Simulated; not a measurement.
# Phonon sideband

A model of a colour centre with displaced harmonic modes; the modes are chosen for illustration and stand for no material. The left panel shows two vibrations and how strongly an electronic transition excites each, the right one the spectrum that follows at 0 K. The transition without any vibration lies at 10.651 eV (dashed).

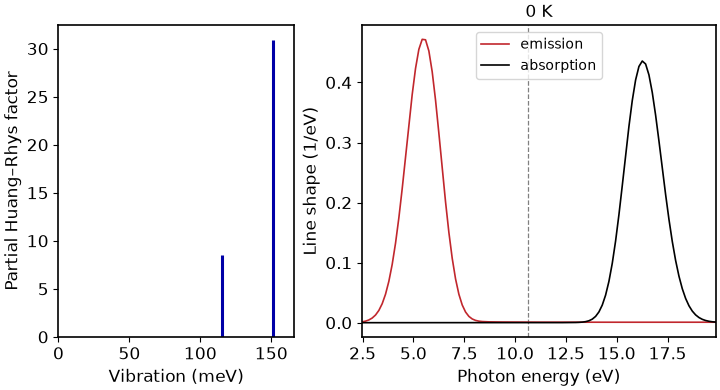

The Huang–Rhys factors add up to 39.40, the mean number of quanta that the transition leaves behind at low temperature. The mode at 151.1 meV carries the largest part of the relaxation energy, which is 5.65 eV in all. At absolute zero the zero-phonon line has a share exp(−39.40) = 7.7 × 10⁻¹⁸ of the line shape, before the factor of the photon energy that emission and absorption add, so the spectrum is all sideband. Emission peaks at 5.432 eV and absorption at 16.256 eV, on either side of the zero-phonon line.

Values given without a source come from calculations.

Cost of the run (sum-sidebands (post-processing)): 1.8 s of wall time on 1 thread of AMD EPYC 7R43 (Zen 3), shared host.
